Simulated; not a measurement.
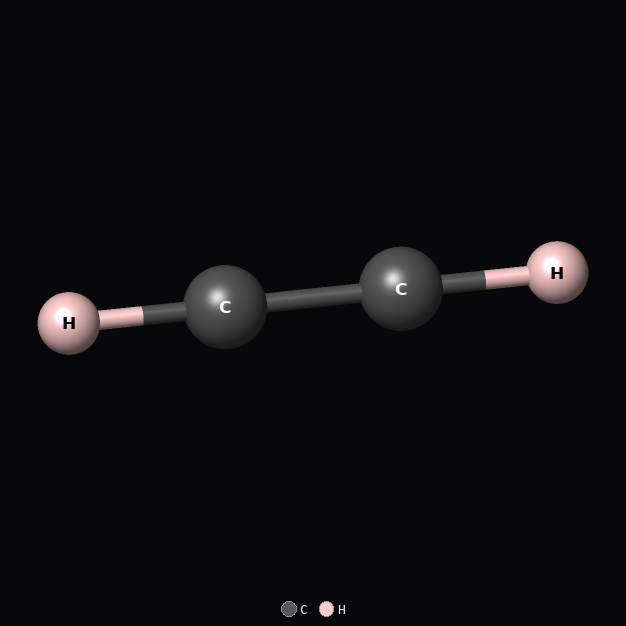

The computed structure is the end point of a PBE0-D4/def2-TZVP optimisation. No frequency run is at hand to confirm it as a minimum. Properties computed with RHF-CCSD(T), frozen core/def2-TZVPPD.

Computed properties:

The species is C₂H₂.
- T1 diagnostic: 0.013

Timing: the CCSD(T)/def2-TZVPPD run behind this (4 atoms in its input) needed 3.5 s of wall time on 2 threads (processor not recorded). The program was a development build.
